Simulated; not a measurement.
# 1T-BiTeBr, 1 layers from above and from the side

1T-BiTeBr, 1 layers; a = 4.271 Å in the plane. The picture shows the structure after relaxing cell and atoms with PBE with D3(BJ) dispersion.

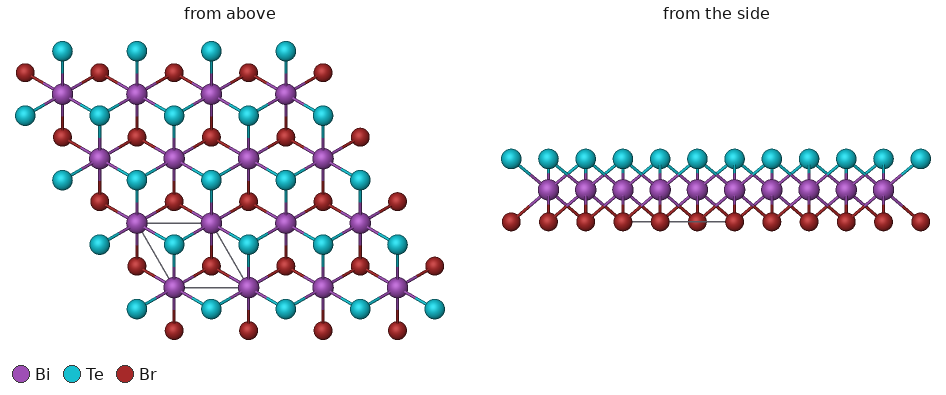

From bottom to top the planes hold Br, Bi, Te, and the layer measures 3.61 Å from the lowest to the highest nuclei. Around each Bi lie three Te and three Br, at the corners of an octahedron, 3.04–3.08 Å away. Seen from above, the upper and lower neighbours of Bi show at different places, turned by about 60°, which tells the octahedron from a prism.

Run time: 1.7 min on 2 threads of Arm Neoverse V1, shared host (cell relaxation, PBE-D3(BJ), BiTeBr, 3 atoms, k-mesh 12×12×1, cutoff 420 eV).
